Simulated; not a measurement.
# Molecular dynamics, with input and output: Si₂H₅OF (part 1 of 2)

- system: Si₂H₅OF
- method: RKS B3LYP/def2-SVP

One setting was made poor on purpose. It belongs to a series of runs on one base structure; here: dynamics from the start.

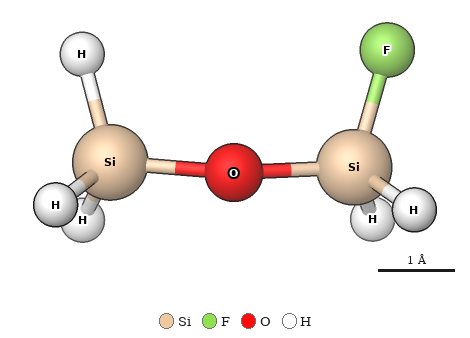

The structure as given in the input (ball-and-stick view, seen at a tilt). Bond lengths as drawn: F–Si 1.62 Å, H–Si 1.48 to 1.49 Å and O–Si 1.64 to 1.66 Å.

**Input file**
```yaml
crystal:
  periodic: [false, false, false]
  atoms:
    - { symbol: Si, position_ang: [-0.131369, 0.026532, -0.000377] }
    - { symbol: F, position_ang: [-0.09856, -0.007514, 1.622118] }
    - { symbol: O, position_ang: [1.338498, -0.408701, -0.582647] }
    - { symbol: Si, position_ang: [2.581926, -1.465171, -0.9109] }
    - { symbol: H, position_ang: [2.051275, -2.668642, -1.613777] }
    - { symbol: H, position_ang: [3.56601, -0.773046, -1.785766] }
    - { symbol: H, position_ang: [3.244609, -1.88495, 0.355053] }
    - { symbol: H, position_ang: [-0.420964, 1.41674, -0.417979] }
    - { symbol: H, position_ang: [-1.171325, -0.937549, -0.438725] }
basis:
  gaussian: { orbitals: def2-SVP }
hamiltonian:
  xc: b3lyp
md:
  timestep: 2.5
  n_steps: 40
  ensemble: nvt_langevin
  temperature: 1500.0
  initial_velocities: maxwell_boltzmann
  seed: 588981
  friction: 0.05
```

Machine: 2 threads of Arm Neoverse V1, 24 GiB of memory available, shared host.

Launch command:
```bash
dft run input.yaml --threads 2 --pin off --max-ram 3072MiB --backend cpu --events-out ev --progress --plain --runs-dir out
```

**The program's output**
```
Engine: dft, aarch64-unknown-linux-gnu
Functional definition: B3LYP
  parameter a0 = 0.2
  parameter ax = 0.72
  parameter ac = 0.81
  exchange = (1 - a0 - ax)*slater_x + ax*b88_x + a0*exact_x
  correlation = (1 - ac)*vwn_rpa_c + ac*lyp_c
892 factors; integrals over basis functions are off by at most 5.0e-4 eV
mean field evaluation 1: about -20591.4531 eV, gradient 5.6e1 eV
mean field evaluation 2: about -20580.1095 eV, gradient 9.7e1 eV
mean field evaluation 4: about -20596.5049 eV, gradient 5.4e0 eV
mean field evaluation 8: about -20596.5524 eV, gradient 1.3e-2 eV
mean field -20596.55244313 eV, -756.9093414403 hartree, gradient 1.1e-5 eV, S^2 0.000000; 0 other end points of the search recorded, 0 dependent functions left out
the calculation of the forces begins
reference -20596.55271265 eV, -756.9093513449 hartree; 25, 25 occupied and 64, 64 virtual orbitals, 892 factors
md step     0: t =     0.00 fs  T =  1333.3 K  F+E_penalty+E_count = -20596.55244313 eV  E_kin = 1.551120 eV  (23 SCF iters)
these checks for a lower state are left out or cut short: starts, cluster_reference, orbital_swaps, neighbouring_geometries, increment
892 factors; integrals over basis functions are off by at most 6.3e-4 eV
mean field evaluation 16: about -20596.1690 eV, gradient 1.2e-1 eV
mean field -20596.17273707 eV, -756.8953875000 hartree, gradient 2.2e-5 eV, S^2 0.000000; 0 other end points of the search recorded, 0 dependent functions left out
[... from here on the field's lines of each further geometry are left out, up to the last ...]
md step     1: t =     2.50 fs  T =  1317.4 K  F+E_penalty+E_count = -20596.17273707 eV  E_kin = 1.532595 eV  (26 SCF iters)
md step     2: t =     5.00 fs  T =  1641.4 K  F+E_penalty+E_count = -20596.00566307 eV  E_kin = 1.909519 eV  (24 SCF iters)
md step     3: t =     7.50 fs  T =  1049.9 K  F+E_penalty+E_count = -20595.72776624 eV  E_kin = 1.221437 eV  (24 SCF iters)
md step     4: t =    10.00 fs  T =  1285.5 K  F+E_penalty+E_count = -20595.75405613 eV  E_kin = 1.495434 eV  (23 SCF iters)
md step     5: t =    12.50 fs  T =  1465.5 K  F+E_penalty+E_count = -20596.01986244 eV  E_kin = 1.704853 eV  (26 SCF iters)
md step     6: t =    15.00 fs  T =   978.8 K  F+E_penalty+E_count = -20595.91348258 eV  E_kin = 1.138654 eV  (24 SCF iters)
md step     7: t =    17.50 fs  T =  1216.6 K  F+E_penalty+E_count = -20595.94485004 eV  E_kin = 1.415316 eV  (23 SCF iters)
md step     8: t =    20.00 fs  T =   897.8 K  F+E_penalty+E_count = -20595.85683282 eV  E_kin = 1.044448 eV  (23 SCF iters)
md step     9: t =    22.50 fs  T =  1074.0 K  F+E_penalty+E_count = -20595.83156062 eV  E_kin = 1.249459 eV  (25 SCF iters)
md step    10: t =    25.00 fs  T =  1362.2 K  F+E_penalty+E_count = -20595.79908287 eV  E_kin = 1.584705 eV  (24 SCF iters)
md step    11: t =    27.50 fs  T =  1020.5 K  F+E_penalty+E_count = -20595.37650958 eV  E_kin = 1.187137 eV  (27 SCF iters)
md step    12: t =    30.00 fs  T =  1278.0 K  F+E_penalty+E_count = -20595.67553170 eV  E_kin = 1.486758 eV  (27 SCF iters)
md step    13: t =    32.50 fs  T =  1121.2 K  F+E_penalty+E_count = -20595.35898364 eV  E_kin = 1.304322 eV  (27 SCF iters)
md step    14: t =    35.00 fs  T =   904.7 K  F+E_penalty+E_count = -20594.98349597 eV  E_kin = 1.052501 eV  (24 SCF iters)
md step    15: t =    37.50 fs  T =  1315.4 K  F+E_penalty+E_count = -20595.18811255 eV  E_kin = 1.530209 eV  (23 SCF iters)
md step    16: t =    40.00 fs  T =  1847.5 K  F+E_penalty+E_count = -20595.58620574 eV  E_kin = 2.149315 eV  (27 SCF iters)
md step    17: t =    42.50 fs  T =  1454.6 K  F+E_penalty+E_count = -20595.17474630 eV  E_kin = 1.692147 eV  (26 SCF iters)
md step    18: t =    45.00 fs  T =  1134.7 K  F+E_penalty+E_count = -20595.14763505 eV  E_kin = 1.320026 eV  (24 SCF iters)
md step    19: t =    47.50 fs  T =  1002.6 K  F+E_penalty+E_count = -20595.15112894 eV  E_kin = 1.166345 eV  (26 SCF iters)
md step    20: t =    50.00 fs  T =  1164.9 K  F+E_penalty+E_count = -20595.22218853 eV  E_kin = 1.355169 eV  (24 SCF iters)
md step    21: t =    52.50 fs  T =  1248.1 K  F+E_penalty+E_count = -20595.42659391 eV  E_kin = 1.451967 eV  (24 SCF iters)
md step    22: t =    55.00 fs  T =  1329.5 K  F+E_penalty+E_count = -20595.70880769 eV  E_kin = 1.546603 eV  (26 SCF iters)
md step    23: t =    57.50 fs  T =  1172.7 K  F+E_penalty+E_count = -20595.53654578 eV  E_kin = 1.364226 eV  (26 SCF iters)
md step    24: t =    60.00 fs  T =  1534.1 K  F+E_penalty+E_count = -20595.96545689 eV  E_kin = 1.784676 eV  (26 SCF iters)
md step    25: t =    62.50 fs  T =  1146.6 K  F+E_penalty+E_count = -20595.38366683 eV  E_kin = 1.333896 eV  (26 SCF iters)
md step    26: t =    65.00 fs  T =   847.5 K  F+E_penalty+E_count = -20595.01596682 eV  E_kin = 0.985970 eV  (24 SCF iters)
md step    27: t =    67.50 fs  T =  1251.0 K  F+E_penalty+E_count = -20595.32386568 eV  E_kin = 1.455289 eV  (24 SCF iters)
md step    28: t =    70.00 fs  T =  1422.3 K  F+E_penalty+E_count = -20594.69453206 eV  E_kin = 1.654652 eV  (27 SCF iters)
md step    29: t =    72.50 fs  T =  1597.1 K  F+E_penalty+E_count = -20595.61928525 eV  E_kin = 1.857982 eV  (27 SCF iters)
md step    30: t =    75.00 fs  T =  2090.9 K  F+E_penalty+E_count = -20595.28920046 eV  E_kin = 2.432389 eV  (27 SCF iters)
md step    31: t =    77.50 fs  T =  1444.7 K  F+E_penalty+E_count = -20594.79761189 eV  E_kin = 1.680659 eV  (27 SCF iters)
md step    32: t =    80.00 fs  T =  1833.9 K  F+E_penalty+E_count = -20594.94680005 eV  E_kin = 2.133459 eV  (24 SCF iters)
md step    33: t =    82.50 fs  T =  2304.9 K  F+E_penalty+E_count = -20595.36000938 eV  E_kin = 2.681383 eV  (27 SCF iters)
md step    34: t =    85.00 fs  T =  2093.9 K  F+E_penalty+E_count = -20595.17066845 eV  E_kin = 2.435886 eV  (27 SCF iters)
md step    35: t =    87.50 fs  T =  1623.4 K  F+E_penalty+E_count = -20594.84468782 eV  E_kin = 1.888514 eV  (26 SCF iters)
md step    36: t =    90.00 fs  T =  1214.1 K  F+E_penalty+E_count = -20594.90013949 eV  E_kin = 1.412455 eV  (27 SCF iters)
md step    37: t =    92.50 fs  T =  1310.4 K  F+E_penalty+E_count = -20595.03786713 eV  E_kin = 1.524479 eV  (24 SCF iters)
md step    38: t =    95.00 fs  T =  1476.7 K  F+E_penalty+E_count = -20595.34162998 eV  E_kin = 1.717898 eV  (24 SCF iters)
md step    39: t =    97.50 fs  T =  1606.7 K  F+E_penalty+E_count = -20595.38659767 eV  E_kin = 1.869124 eV  (27 SCF iters)
the calculation of the forces begins
reference -20594.48102552 eV, -756.8332182471 hartree; 25, 25 occupied and 64, 64 virtual orbitals, 892 factors
892 factors; integrals over basis functions are off by at most 3.6e-4 eV
mean field -20594.48076814 eV, -756.8332087887 hartree, gradient 8.7e-6 eV, S^2 0.000000; 1 other end points of the search recorded, 0 dependent functions left out
the calculation of the forces begins
reference -20594.48102552 eV, -756.8332182471 hartree; 25, 25 occupied and 64, 64 virtual orbitals, 892 factors
md step    40: t =   100.00 fs  T =  1123.2 K  F+E_penalty+E_count = -20594.48076814 eV  E_kin = 1.306703 eV  (24 SCF iters)
```

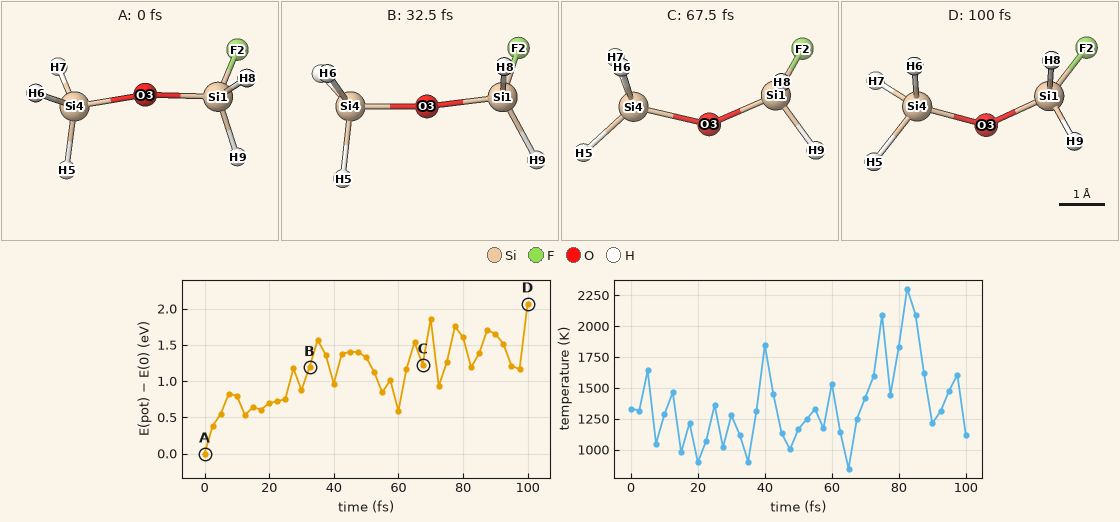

Frames of the molecular dynamics (ball-and-stick, seen at a tilt) above the curves, on which the letters mark them. The trajectory kept here has 41 frames over 100 fs. The temperature starts at 1333 K, ranges from 848 to 2305 K and averages 1468 K over the second half. The potential energy ends 2.072 eV above its first value. After an unweighted best fit of the last frame on the first, the root-mean-square displacement is 0.67 Å, and O3 has moved furthest (1.17 Å).

```
Total energy: -20594.48102552 eV, -756.8332182471 hartree
Atom 0 at     0.029422     0.051591    -0.135461 Å, force     1.343135     1.877890     5.858683 eV/Å
Atom 1 at    -0.475949     0.452582     1.525122 Å, force     0.839707    -1.452222    -3.403774 eV/Å
Atom 2 at     0.997180    -1.264796    -0.288688 Å, force    -0.224912     0.102869     0.782643 eV/Å
Atom 3 at     2.617051    -1.353118    -0.521403 Å, force     2.075346    -5.383130    -0.016325 eV/Å
Atom 4 at     3.075955    -2.399562    -1.650745 Å, force    -0.986202     1.177778     0.755810 eV/Å
Atom 5 at     3.155590    -0.152797    -0.766721 Å, force     1.187898     3.528903    -0.837761 eV/Å
Atom 6 at     3.534510    -1.962450     0.575059 Å, force    -1.094278     0.460045    -0.098633 eV/Å
Atom 7 at     0.447549     1.346481    -0.584982 Å, force     1.415960     1.002903     0.130042 eV/Å
Atom 8 at    -0.794735    -0.104254    -1.119154 Å, force    -4.556654    -1.315035    -3.170686 eV/Å
Dipole moment:     0.083117     0.021579    -0.298060 e Å
```

**Trajectory as extended XYZ (Å, eV, eV/Å), 41 frames, from step=0 to step=40**
```
9
Properties=species:S:1:pos:R:3:forces:R:3 step=0 time_fs=0.0 energy=-20596.55244 temperature=1333.3
Si   -0.1314    0.0265   -0.0004   -0.0032  -0.0039   0.0006
F    -0.0986   -0.0075    1.6221    0.0022  -0.0028  -0.0006
O     1.3385   -0.4087   -0.5826   -0.0006   0.0008   0.0001
Si    2.5819   -1.4652   -0.9109    0.0048   0.0047  -0.0033
H     2.0513   -2.6686   -1.6138    0.0005  -0.0040   0.0015
H     3.5660   -0.7730   -1.7858   -0.0040  -0.0019   0.0005
H     3.2446   -1.8850    0.3551   -0.0012   0.0011   0.0021
H    -0.4210    1.4167   -0.4180    0.0020   0.0067   0.0005
H    -1.1713   -0.9375   -0.4387   -0.0004  -0.0007  -0.0014
9
Properties=species:S:1:pos:R:3:forces:R:3 step=1 time_fs=2.5 energy=-20596.17274 temperature=1317.4
Si   -0.0988    0.0224   -0.0100   -3.3571   1.2443   0.3557
F    -0.0948    0.0465    1.6157    0.0890  -0.1061   0.0097
O     1.3037   -0.4370   -0.5644    2.2967  -0.7020  -1.0404
Si    2.5897   -1.4803   -0.9184   -0.6392   1.0841   2.0610
H     2.0725   -2.6174   -1.5702   -0.5591  -1.3941  -0.8693
H     3.5204   -0.7822   -1.7680    0.6757   0.4201  -0.4149
H     3.1310   -1.8928    0.4346    0.1492   0.1200  -0.5196
H    -0.4808    1.5256   -0.3906    0.4893  -1.5888   0.1453
H    -1.2016   -1.0166   -0.4284    0.8556   0.9224   0.2723
9
Properties=species:S:1:pos:R:3:forces:R:3 step=2 time_fs=5.0 energy=-20596.00566 temperature=1641.4
Si   -0.0820    0.0216   -0.0282   -4.6108   2.5531   1.6304
F    -0.0740    0.1102    1.6022    0.1347  -0.2102  -0.0560
O     1.2752   -0.4782   -0.5503    4.1366  -1.2575  -1.9654
Si    2.5971   -1.4873   -0.9205   -1.8291  -0.6135   1.6259
H     2.0549   -2.7068   -1.6089    0.1713   0.1788  -0.0267
H     3.5094   -0.8013   -1.8065    0.6579   0.4151  -0.1988
H     2.9951   -1.9174    0.4979    0.4546   0.2343  -0.9065
H    -0.5136    1.5270   -0.3709    0.6740  -1.5781  -0.0865
H    -1.1655   -0.9611   -0.3910    0.2108   0.2780  -0.0164
9
Properties=species:S:1:pos:R:3:forces:R:3 step=3 time_fs=7.5 energy=-20595.72777 temperature=1049.9
Si   -0.0822    0.0325   -0.0503   -2.7749   3.5276   2.8893
F    -0.0561    0.1663    1.5811    0.1796  -0.2029  -0.0128
O     1.2546   -0.5254   -0.5440    4.4800  -1.3714  -2.2976
Si    2.5934   -1.4975   -0.9208   -1.9795  -1.5620   0.6895
H     2.0560   -2.8115   -1.6681    0.6159   1.3364   0.5828
H     3.5214   -0.7871   -1.8345    0.1956   0.0564   0.3344
H     2.8933   -1.9469    0.5201    0.7193   0.2446  -0.9791
H    -0.5043    1.4447   -0.3809    0.4988  -0.3544  -0.4902
H    -1.1004   -0.8476   -0.3311   -1.9349  -1.6742  -0.7165
9
Properties=species:S:1:pos:R:3:forces:R:3 step=4 time_fs=10.0 energy=-20595.75406 temperature=1285.5
Si   -0.0862    0.0541   -0.0661   -1.8253   0.9837   3.0163
F    -0.0391    0.2080    1.5573    0.2480  -0.0110   0.2349
O     1.2411   -0.5773   -0.5424    3.3786  -0.8526  -2.0815
Si    2.5818   -1.5085   -0.9283   -1.2183  -1.1679  -0.1610
H     2.1134   -2.8211   -1.6913    0.4735   1.2620   0.4494
H     3.5391   -0.7231   -1.8087   -0.2008  -0.3198   0.6118
H     2.8638   -1.9677    0.4664    0.9263   0.0422  -0.3058
H    -0.4904    1.3582   -0.4112    0.0219   1.5703  -1.0753
H    -1.1105   -0.8564   -0.2621   -1.8037  -1.5069  -0.6889
9
Properties=species:S:1:pos:R:3:forces:R:3 step=5 time_fs=12.5 energy=-20596.01986 temperature=1465.5
Si   -0.0938    0.0688   -0.0758   -2.8385  -1.3308   1.8055
F    -0.0148    0.2417    1.5358    0.2444   0.1792   0.3203
O     1.2385   -0.6395   -0.5433    0.9338   0.3944  -1.3995
Si    2.5652   -1.5310   -0.9344   -0.2030  -0.0521  -0.6062
H     2.2082   -2.7678   -1.6763   -0.0494   0.0818  -0.3452
H     3.5250   -0.6859   -1.7294   -0.0601  -0.2707   0.3351
H     2.8674   -1.9761    0.3872    1.2080  -0.4150   1.0183
H    -0.5357    1.3801   -0.4821    0.2879   0.7455  -0.8356
H    -1.2171   -0.9731   -0.2274    0.4769   0.6677  -0.2927
9
Properties=species:S:1:pos:R:3:forces:R:3 step=6 time_fs=15.0 energy=-20595.91348 temperature=978.8
Si   -0.1024    0.0712   -0.0844   -2.9327  -1.4894   0.4508
F    -0.0005    0.2661    1.5146    0.2133   0.3109   0.3718
O     1.2413   -0.6971   -0.5462   -1.0103   1.3711  -0.7493
Si    2.5567   -1.5607   -0.9382    0.5293  -0.0057   0.9543
H     2.2874   -2.7574   -1.6667   -0.3767  -0.8705  -1.0352
H     3.5043   -0.6823   -1.6054    0.5453   0.2331  -0.3276
H     2.9202   -2.0272    0.3864    0.9156  -0.2813   0.6002
H    -0.6080    1.4223   -0.5901    0.8586  -0.6401  -0.1751
H    -1.2910   -1.0308   -0.2407    1.2577   1.3719  -0.0899
9
Properties=species:S:1:pos:R:3:forces:R:3 step=7 time_fs=17.5 energy=-20595.94485 temperature=1216.6
Si   -0.1183    0.0751   -0.0920   -2.1193  -1.4673  -0.5345
F     0.0026    0.2824    1.5035    0.1324   0.3680   0.1843
O     1.2411   -0.7456   -0.5542   -2.0633   1.8191  -0.1539
Si    2.5605   -1.5819   -0.9433    1.8667  -0.9990   2.1386
H     2.3262   -2.7921   -1.7262   -0.2322  -0.1833  -0.6381
H     3.5529   -0.6386   -1.4922    0.2027  -0.0404  -0.3575
H     3.0752   -2.1312    0.4448   -0.1263   0.4076  -1.1509
H    -0.6337    1.4274   -0.7193    1.1389  -1.0918   0.3758
H    -1.3098   -0.9851   -0.3007    1.2004   1.1871   0.1362
9
Properties=species:S:1:pos:R:3:forces:R:3 step=8 time_fs=20.0 energy=-20595.85683 temperature=897.8
Si   -0.1474    0.0785   -0.0991   -0.3683  -1.4327  -0.9167
F     0.0028    0.2897    1.5013   -0.0758   0.2799  -0.2116
O     1.2410   -0.7811   -0.5612   -2.7024   1.9568   0.3129
Si    2.5720   -1.6023   -0.9402    2.8463  -0.9400   1.8610
H     2.3218   -2.8292   -1.7906    0.0276   0.6016  -0.0297
H     3.6027   -0.5576   -1.4281   -0.5518  -0.8542  -0.1493
H     3.2389   -2.1916    0.4766   -0.8466   0.6635  -1.8115
H    -0.5864    1.4007   -0.8022    1.0297  -0.8272   0.5723
H    -1.3045   -0.8911   -0.4035    0.6412   0.5524   0.3726
9
Properties=species:S:1:pos:R:3:forces:R:3 step=9 time_fs=22.5 energy=-20595.83156 temperature=1074.0
Si   -0.1815    0.0795   -0.1038    2.2460  -1.0581  -0.8600
F    -0.0088    0.2922    1.4936   -0.2687   0.2373  -0.2035
O     1.2370   -0.8009   -0.5637   -2.8844   1.6974   0.5518
Si    2.5872   -1.6306   -0.9273    2.3851   0.7810   2.1952
H     2.2861   -2.7931   -1.7894    0.1484   0.0314  -0.3067
H     3.5688   -0.4796   -1.3662   -0.5435  -1.2871  -0.2520
H     3.3193   -2.1621    0.4729   -1.0025   0.4113  -1.7749
H    -0.4711    1.3670   -0.8446    0.6507  -0.2379   0.4601
H    -1.2758   -0.7877   -0.4590   -0.7310  -0.5753   0.1901
9
Properties=species:S:1:pos:R:3:forces:R:3 step=10 time_fs=25.0 energy=-20595.79908 temperature=1362.2
Si   -0.2168    0.0793   -0.1111    5.2722  -0.5767  -0.1600
F    -0.0300    0.2971    1.4831   -0.4123   0.2570  -0.0910
O     1.2207   -0.8134   -0.5700   -2.7459   1.3098   0.7941
Si    2.6003   -1.6526   -0.9027    0.6494   2.3191   1.5914
H     2.2307   -2.7236   -1.7763    0.1505  -0.8740  -0.8644
H     3.4905   -0.4854   -1.3160    0.0946  -0.8518  -0.5928
H     3.3291   -2.1059    0.3536   -0.4270  -0.2929  -0.3776
H    -0.2857    1.3242   -0.8695    0.0869   0.5470   0.0820
H    -1.2430   -0.7351   -0.4416   -2.6683  -1.8375  -0.3818
9
Properties=species:S:1:pos:R:3:forces:R:3 step=11 time_fs=27.5 energy=-20595.37651 temperature=1020.5
Si   -0.2440    0.0750   -0.1296    4.3613  -2.3348   0.3113
F    -0.0565    0.2978    1.4819   -0.5356   0.2027  -0.5500
O     1.1917   -0.8233   -0.5801   -2.1031   0.8390   0.9273
Si    2.6136   -1.6643   -0.8754   -4.2969   2.9906  -3.7906
H     2.1796   -2.7243   -1.7849    0.3971  -0.5138  -0.4181
H     3.4268   -0.5702   -1.3472    0.9562   0.3562  -1.0400
H     3.2817   -2.0441    0.1516    2.6767  -2.2584   4.8869
H    -0.1223    1.2870   -0.8749   -0.3169   1.1053  -0.2962
H    -1.3374   -0.7918   -0.4247   -1.1389  -0.3868  -0.0305
9
Properties=species:S:1:pos:R:3:forces:R:3 step=12 time_fs=30.0 energy=-20595.67553 temperature=1278.0
Si   -0.2545    0.0665   -0.1553    2.4810  -2.3753   0.2294
F    -0.0868    0.2971    1.4805   -0.5287   0.1328  -1.1590
O     1.1570   -0.8312   -0.5920   -1.0044   0.3035   0.8141
Si    2.6214   -1.6726   -0.8592   -4.0543   1.4476  -2.7666
H     2.1105   -2.7737   -1.8049    0.8454   0.3012   0.5054
H     3.4339   -0.6338   -1.4502    0.7733   0.3223  -0.8032
H     3.3507   -2.0598    0.2175    1.2846  -1.2864   2.7028
H    -0.0053    1.3310   -0.9188   -0.7437  -0.0814   0.3178
H    -1.4960   -0.8771   -0.3894    0.9468   1.2358   0.1593
9
Properties=species:S:1:pos:R:3:forces:R:3 step=13 time_fs=32.5 energy=-20595.35898 temperature=1121.2
Si   -0.2560    0.0556   -0.1769    1.5729  -1.7671   0.2778
F    -0.1177    0.2956    1.4634   -0.3790   0.1155  -1.2184
O     1.1315   -0.8405   -0.6169   -0.1879  -0.0146   0.8208
Si    2.6255   -1.6669   -0.8445   -1.7567   0.0545  -0.8497
H     2.0213   -2.8214   -1.8254    1.3224   0.9425   1.1974
H     3.4961   -0.6580   -1.5802   -0.1423  -0.5663   0.1691
H     3.4809   -2.1344    0.4036   -1.0929   0.2611  -0.9583
H     0.1143    1.3561   -0.9511   -1.1610  -0.7574   0.6456
H    -1.6185   -0.9163   -0.3202    1.8244   1.7317  -0.0843
```

The B3LYP/def2-SVP dynamics run behind this (9 atoms in its input) needed 70 s of wall time on 2 threads of Arm Neoverse V1. The machine was shared, and the program was a development build.
